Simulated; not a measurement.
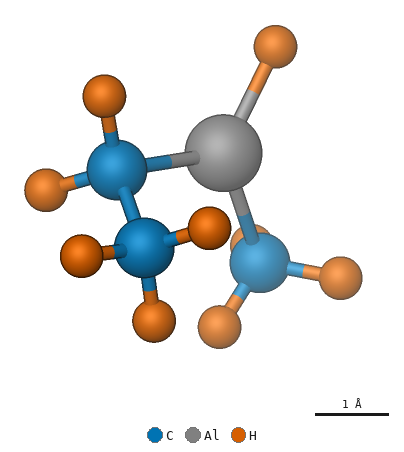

C3H9Al (coarse preliminary run), before the relaxation. Style: ball-and-stick. Shown from a free direction.

The start comes from a force field.

Computed with RKS PBE-D4/def2-SVP.

Input
```yaml
crystal:
  periodic: [false, false, false]
  atoms:
    - {symbol: C, position_ang: [-1.176200, 1.214100, -0.517000]}
    - {symbol: C, position_ang: [-0.014300, 1.277700, 0.388400]}
    - {symbol: Al, position_ang: [0.456600, -0.562900, 0.964300]}
    - {symbol: C, position_ang: [1.037000, -1.928600, -0.384200]}
    - {symbol: H, position_ang: [-1.006900, 0.653800, -1.457500]}
    - {symbol: H, position_ang: [-2.100200, 0.840100, -0.002200]}
    - {symbol: H, position_ang: [-1.448200, 2.298200, -0.832600]}
    - {symbol: H, position_ang: [0.892000, 1.744300, -0.152900]}
    - {symbol: H, position_ang: [-0.229300, 1.909600, 1.330700]}
    - {symbol: H, position_ang: [0.498400, -0.934300, 2.554300]}
    - {symbol: H, position_ang: [0.886400, -1.492800, -1.373100]}
    - {symbol: H, position_ang: [0.276600, -2.783900, -0.287600]}
    - {symbol: H, position_ang: [1.948500, -2.270000, -0.215800]}
basis:
  gaussian: {orbitals: def2-SVP}
hamiltonian: {xc: pbe, dispersion: d4}
relax: {f_tol: 0.03, max_steps: 200}
```

**Predict the outcome.**

H10 moves most after the best rigid fit: 1.16 Å. By element the largest moves are H 1.16 Å, C 0.35 Å, Al 0.31 Å. Among the contacts that change: C4–H13 0.988 → 1.112 Å, C1–C2 1.474 → 1.537 Å, C1–H7 1.161 → 1.112 Å, C2–H8 1.154 → 1.117 Å. Bond angles that change, for instance: C1–C2–Al3 109.0° → 117.5°, H11–C4–H13 114.8° → 108.0°, Al3–C4–H11 107.3° → 113.4°. Among other motions, groups turn about C2–Al3 by about 60°. After 18 geometry steps the energy has fallen by 0.617 eV. Largest force component: 6.4 eV/Å at the start, 0.017 eV/Å at the end. The forces were under the threshold at step 9 (counted from 0), but the run went on from there.

Final geometry:

```xyz
13

C    -1.0070    1.3162   -0.7323
C    -0.1935    1.2297    0.5692
Al    0.7518   -0.4680    0.9449
C     0.7124   -2.0021   -0.2904
H    -0.3726    1.1495   -1.6290
H    -1.8103    0.5495   -0.7691
H    -1.4984    2.3045   -0.8640
H     0.5731    2.0409    0.6079
H    -0.8406    1.4456    1.4530
H     1.5800   -0.5911    2.3208
H     0.2169   -1.7761   -1.2576
H     0.1710   -2.8595    0.1692
H     1.7375   -2.3739   -0.5076
```

The end point in the same view:

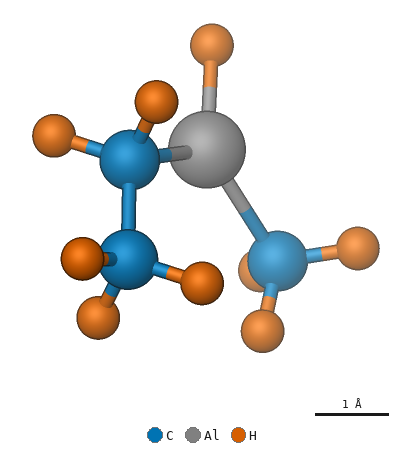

Timing: a run of the calculation behind this (13 atoms in its input) took 16 s of wall time on 4 threads of Intel Xeon at 2.8 GHz. Command: `dft run in.yaml --threads 4 --pin off --events-out ev --progress --plain --max-ram 10444MiB`. The host was shared, so the time is rough. The program was a development build.
